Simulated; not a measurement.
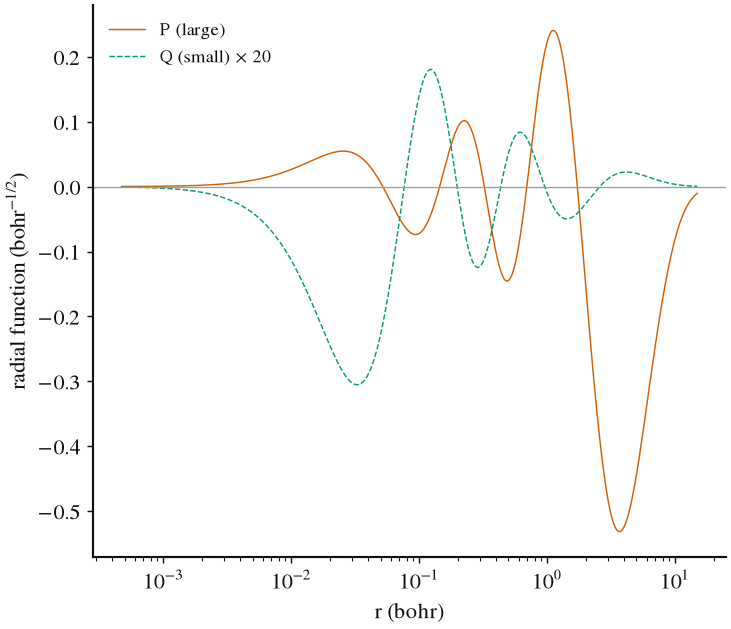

The neutral seaborgium atom; electrons: [Rn] 5f14 6d2 7s2 7p2 (open shells shared over both j by 2j + 1). Level of theory: Dirac Kohn-Sham, PBE, spin-unpolarised, spherical densities, finite nucleus. Computed with the in-house radial solver.

The plot shows the large and small radial components of one occupied spinor.

### Which spinor (n, l, j) is it?

It is 7p3/2. The spinor has κ = −2: the large component has l = 1 and 5 radial nodes (r = 0.0521, 0.145, 0.324, 0.695 and 1.73 bohr), the small one has l = 2. The small component carries 0.0030 % of the norm; ⟨r⟩ = 4.49 bohr and the eigenvalue is −2.55 eV. The nodes of P give n − l − 1 and its extent picks the shell; Q has as many nodes as P for κ < 0 and one more for κ > 0.

Run time: the run behind this took 0.25 s on one thread (processor not recorded).
